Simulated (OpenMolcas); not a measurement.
## C2H7NSi: single-point calculation (part 1 of 2)

The run: single-point calculation of C2H7NSi, SMILES NC1C[SiH2]1. Method and program: MC-PDFT (tBLYP)/STO-3G (OpenMolcas 26.06).

The geometry comes from this level: PBE0-D4/def2-TZVP.

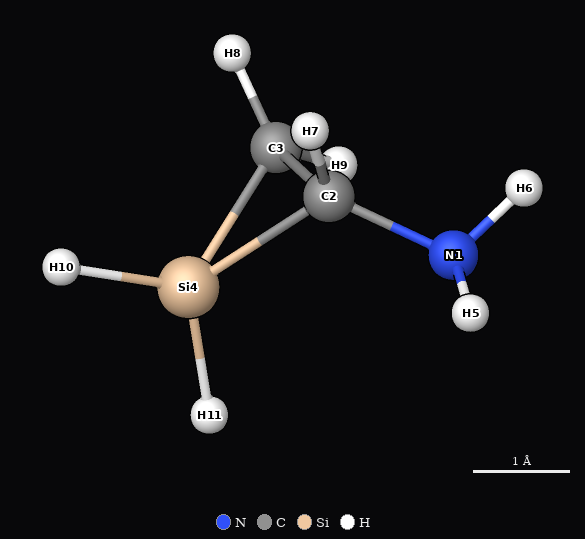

Figure 1. The structure (ball-and-stick view, seen at a tilt; atoms are numbered from 1 in the order of the input).

## Input file
```
>>> EXPORT MOLCAS_PRINT=2
&gateway
coord=coord.xyz
basis=STO-3G
group=NoSym
&seward
&rasscf
fileorb=$CurrDir/step2.RasOrb
spin=1
nactel=4 0 0
inactive=18
ras2=4
orblisting=NoCore
&mcpdft
ksdft=T:BLYP
```

## File coord.xyz
```
11

N     -1.337200     0.826100    -0.314200
C      0.048100     0.587400    -0.015100
C      0.296100    -0.519700     1.025200
Si     0.845000    -0.955900    -0.685100
H     -1.450400     1.288300    -1.206000
H     -1.774000     1.401500     0.397500
H      0.701400     1.454200     0.118600
H      1.025100    -0.311700     1.801300
H     -0.607900    -0.997000     1.390600
H      2.288700    -0.939900    -1.005500
H      0.030300    -1.890100    -1.486800
```

Run on 1 thread of AMD EPYC (Zen 3), 128 GiB of memory available, shared host.

Launch command:
```bash
export MOLCAS_MEM=1860
pymolcas step5.input > step5.log
```

## Log
```
--- Start Module: gateway ---

                                              &GATEWAY

                       available to each process: 1.9 GB of memory, 1 thread

++    Symmetry information:
      ---------------------

                    Character Table for C1

                             E
                    a        1  x, y, xy, Rz, z, xz, Ry, yz, Rx, I
--

++    Basis set information:
      ----------------------

      Basis set label: N.STO-3G.........

      Electronic valence basis set:
      ------------------
      Associated Effective Charge   7.000000 au
      Associated Actual Charge      7.000000 au
      Nuclear Model: Point charge

      Shell  nPrim  nBasis  Cartesian Spherical Contaminant
         s       6       2        X
         p       3       1        X

      Basis set label: C.STO-3G.........

      Electronic valence basis set:
      ------------------
      Associated Effective Charge   6.000000 au
      Associated Actual Charge      6.000000 au
      Nuclear Model: Point charge

      Shell  nPrim  nBasis  Cartesian Spherical Contaminant
         s       6       2        X
         p       3       1        X

      Basis set label: SI.STO-3G.........

      Electronic valence basis set:
      ------------------
      Associated Effective Charge  14.000000 au
      Associated Actual Charge     14.000000 au
      Nuclear Model: Point charge

      Shell  nPrim  nBasis  Cartesian Spherical Contaminant
         s       9       3        X
         p       6       2        X

      Basis set label: H.STO-3G.........

      Electronic valence basis set:
      ------------------
      Associated Effective Charge   1.000000 au
      Associated Actual Charge      1.000000 au
      Nuclear Model: Point charge

      Shell  nPrim  nBasis  Cartesian Spherical Contaminant
         s       3       1        X
--

++    Molecular structure info:
      -------------------------

                    ************************************************
                    **** Cartesian Coordinates / bohr, angstrom ****
                    ************************************************

     Center  Label                x              y              z                     x              y              z
        1      N1              -2.526942       1.561103      -0.593752             -1.337200       0.826100      -0.314200
        2      C2               0.090896       1.110025      -0.028535              0.048100       0.587400      -0.015100
        3      C3               0.559548      -0.982091       1.937347              0.296100      -0.519700       1.025200
        4      SI4              1.596819      -1.806389      -1.294651              0.845000      -0.955900      -0.685100
        5      H5              -2.740859       2.434534      -2.279010             -1.450400       1.288300      -1.206000
        6      H6              -3.352374       2.648451       0.751166             -1.774000       1.401500       0.397500
        7      H7               1.325454       2.748040       0.224122              0.701400       1.454200       0.118600
        8      H8               1.937158      -0.589028       3.403964              1.025100      -0.311700       1.801300
        9      H9              -1.148765      -1.884057       2.627853             -0.607900      -0.997000       1.390600
       10      H10              4.325016      -1.776154      -1.900120              2.288700      -0.939900      -1.005500
       11      H11              0.057259      -3.571771      -2.809645              0.030300      -1.890100      -1.486800

                    ***************************************
                    *    InterNuclear Distances / bohr    *
                    ***************************************

               1 N1            2 C2            3 C3            4 SI4           5 H5            6 H6
    1 N1       0.000000
    2 C2       2.715882        0.000000
    3 C3       4.732939        2.908827        0.000000
    4 SI4      5.369978        3.518000        3.493024        0.000000
    5 H5       1.910167        3.851986        6.351667        6.145717        0.000000
    6 H6       1.916369        3.851077        5.467266        6.966023        3.098657        0.000000
    7 H7       4.113233        2.066654        4.175599        4.808652        4.785274        4.708478
    8 H8       6.366552        4.251766        2.050188        4.865674        7.957509        6.745202
    9 H9       4.913984        4.190189        2.051505        4.788559        6.727726        5.377869
   10 H10      7.732607        5.455331        5.434652        2.794739        8.234078        9.249258
   11 H11      6.159113        5.445633        5.430716        2.789628        6.647311        7.937011

               7 H7            8 H8            9 H9           10 H10          11 H11
    7 H7       0.000000
    8 H8       4.649903        0.000000
    9 H9       5.775466        3.435457        0.000000
   10 H10      5.829074        5.936702        7.104678        0.000000
   11 H11      7.124049        7.144208        5.819730        4.718605        0.000000

                    *******************************************
                    *    InterNuclear Distances / angstrom    *
                    *******************************************

               1 N1            2 C2            3 C3            4 SI4           5 H5            6 H6
    1 N1       0.000000
    2 C2       1.437183        0.000000
    3 C3       2.504564        1.539285        0.000000
    4 SI4      2.841670        1.861646        1.848428        0.000000
    5 H5       1.010817        2.038383        3.361157        3.252173        0.000000
    6 H6       1.014099        2.037902        2.893152        3.686261        1.639739        0.000000
    7 H7       2.176629        1.093626        2.209632        2.544629        2.532258        2.491619
    8 H8       3.369034        2.249938        1.084913        2.574804        4.210933        3.569407
    9 H9       2.600368        2.217352        1.085610        2.533996        3.560159        2.845846
   10 H10      4.091919        2.886837        2.875894        1.478912        4.357286        4.894496
   11 H11      3.259262        2.881705        2.873811        1.476208        3.517605        4.200085

               7 H7            8 H8            9 H9           10 H10          11 H11
    7 H7       0.000000
    8 H8       2.460623        0.000000
    9 H9       3.056245        1.817966        0.000000
   10 H10      3.084613        3.141568        3.759634        0.000000
   11 H11      3.769884        3.780552        3.079668        2.496978        0.000000

                    **************************************
                    *    Valence Bond Angles / degree    *
                    **************************************
                          Atom centers                 Phi
                      2 C2       1 N1       5 H5       111.56
                      2 C2       1 N1       6 H6       111.31
                      5 H5       1 N1       6 H6       108.15
                      1 N1       2 C2       3 C3       114.54
                      1 N1       2 C2       7 H7       118.01
                      3 C3       2 C2       7 H7       113.03
                      2 C2       3 C3       8 H8       116.99
                      2 C2       3 C3       9 H9       114.18
                      8 H8       3 C3       9 H9       113.77
                     10 H10      4 SI4     11 H11      115.34

           ***************************************************************
           *              Valence Dihedral Angles / degree               *
           ***************************************************************
                    Atom centers                       Phi1     Phi2     Theta
           5 H5       1 N1       2 C2       7 H7        111.56   118.01    63.98
           6 H6       1 N1       2 C2       7 H7        111.31   118.01   -56.93
           3 C3       2 C2       1 N1       5 H5        114.54   111.56  -159.14
           3 C3       2 C2       1 N1       6 H6        114.54   111.31    79.96
           1 N1       2 C2       3 C3       8 H8        114.54   116.99  -135.30
           1 N1       2 C2       3 C3       9 H9        114.54   114.18     1.12
           7 H7       2 C2       3 C3       8 H8        113.03   116.99     3.73
           7 H7       2 C2       3 C3       9 H9        113.03   114.18   140.15
--

            Nuclear Potential Energy            165.78793337 au

--- Stop Module: gateway /rc=_RC_ALL_IS_WELL_ ---

--- Start Module: seward ---

                                              &SEWARD

                       available to each process: 1.9 GB of memory, 1 thread

               SEWARD will generate:
                  Multipole Moment integrals up to order  2
                  Kinetic Energy integrals
                  Nuclear Attraction integrals (point charge)
                  One-Electron Hamiltonian integrals
                  Velocity integrals
                  Orbital angular momentum around (  0.2396  -0.3715  -0.2959 )
                  Velocity quadrupole around (  0.2396  -0.3715  -0.2959 )
                  Two-Electron Repulsion integrals

                   Integrals are discarded if absolute value <: 1.00E-14
                   Integral cutoff threshold is set to       <: 1.00E-16

            Nuclear Potential Energy            165.78793337 au

      Basis set specifications :
      Symmetry species         a
      Basis functions           31

--- Stop Module: seward /rc=_RC_ALL_IS_WELL_ ---
--- Module seward spent 1 second ---

--- Start Module: rasscf ---

                                              &RASSCF

                       available to each process: 1.9 GB of memory, 1 thread

      Header of the ONEINT file:
      --------------------------

      OrdInt status: non-squared

      Cartesian coordinates in angstrom:
      -----------------------------------------------------
      No.  Label        X            Y            Z
      -----------------------------------------------------
       1   N1        -1.33720000   0.82610000  -0.31420000
       2   C2         0.04810000   0.58740000  -0.01510000
       3   C3         0.29610000  -0.51970000   1.02520000
       4   SI4        0.84500000  -0.95590000  -0.68510000
       5   H5        -1.45040000   1.28830000  -1.20600000
       6   H6        -1.77400000   1.40150000   0.39750000
       7   H7         0.70140000   1.45420000   0.11860000
       8   H8         1.02510000  -0.31170000   1.80130000
       9   H9        -0.60790000  -0.99700000   1.39060000
      10   H10        2.28870000  -0.93990000  -1.00550000
      11   H11        0.03030000  -1.89010000  -1.48680000
      -----------------------------------------------------
      Nuclear repulsion energy =  165.78793337

++    Wave function specifications:
      -----------------------------

      Number of closed shell electrons          36
      Number of electrons in active shells       4
      Max number of holes in RAS1 space          0
      Max nr of electrons in RAS3 space          0
      Number of inactive orbitals               18
      Number of active orbitals                  4
      Number of secondary orbitals               9
      Spin quantum number                      0.0
      State symmetry                             1
--

++    Orbital specifications:
      -----------------------

      Symmetry species                           1
                                                 a
      Frozen orbitals                            0
      Inactive orbitals                         18
      Active orbitals                            4
      RAS1 orbitals                              0
      RAS2 orbitals                              4
      RAS3 orbitals                              0
      Secondary orbitals                         9
      Deleted orbitals                           0
      Number of basis functions                 31
--

++    CI expansion specifications:
      ----------------------------

      Number of CSFs                            20
      Number of spin combinations               21
      Number of determinants                    36
      Number of root(s) required                 1
      Root chosen for geometry opt.              1
      CI root used                               1

      highest root included in the CI            1
      max. size of the explicit Hamiltonian     20
--

++    Optimization specifications:
      ----------------------------

      RASSCF algorithm: Conventional
      Maximum number of macro iterations       200
      Maximum number of SX iterations          100
      Threshold for RASSCF energy            1.000E-08
      Threshold for max MO rotation          1.000E-01
      Threshold for max BLB element          1.000E-04
      Level shift parameter                  5.000E-01
      Make Quasi-Newton update
--

      The MO-coefficients are taken from the file:
      step2.RasOrb
      Title: RASSCF average (pseudo-natural) orbitals

      Total molecular charge    0.00

      ************************************************************************************************************************
      *                                            Wave function control section                                             *
      ************************************************************************************************************************

                                         RASSCF iterations: Energy and convergence statistics
                                         ----------------------------------------------------

          iter iter root      energy       change     param      element    value   shift minimum  type update hh:mm:ss
 Nr of preliminary CI iterations:   1
        1   1    3    1  -418.19597945    0.00E+00  -7.55E-06   12  22 1  2.09E-06   0.00   0.00    SX    NO    0:00:00
        2   1    2    1  -418.19597945   -3.91E-11  -4.78E-06   12  22 1  5.92E-07   0.00   0.00    SX    NO    0:00:00
        3   1    2    1  -418.19597945   -1.03E-11  -3.16E-06   20  26 1 -2.70E-07   0.00   0.00    SX    NO    0:00:00
        4   1    2    1  -418.19597945   -4.43E-12  -2.11E-06   20  26 1 -1.62E-07   0.00   0.00    SX    NO    0:00:00
      Convergence after  4 iterations
        5   1    2    1  -418.19597945   -1.93E-12  -2.11E-06   20  26 1 -1.01E-07   0.00   0.00    SX    NO    0:00:00

      ************************************************************************************************************************
                                                      Wave function printout:
                       occupation of active orbitals, and spin coupling of open shells (u,d: Spin up or down)
      ************************************************************************************************************************

      Note: transformation to natural orbitals
      has been made, which may change the order of the CSFs.

      printout of CI-coefficients larger than  0.05 for root  1
      energy=    -418.195979
      conf/sym  1111     Coeff  Weight
             1  2200  -0.98161 0.96356
             6  2020   0.12204 0.01489
            10  udud  -0.11689 0.01366
            14  0202   0.05469 0.00299

      Natural orbitals and occupation numbers for root  1
      sym 1:   1.975972   1.950607   0.047837   0.025584

      ************************************************************************************************************************
      *                                                    Final results                                                     *
      ************************************************************************************************************************

++    Final optimization conditions:
      ------------------------------
```

The OpenMolcas run behind this (11 atoms in its input) took 4.5 s of wall time on one thread of AMD EPYC 7R43 (Zen 3). The machine was shared with other jobs, which can slow a run.
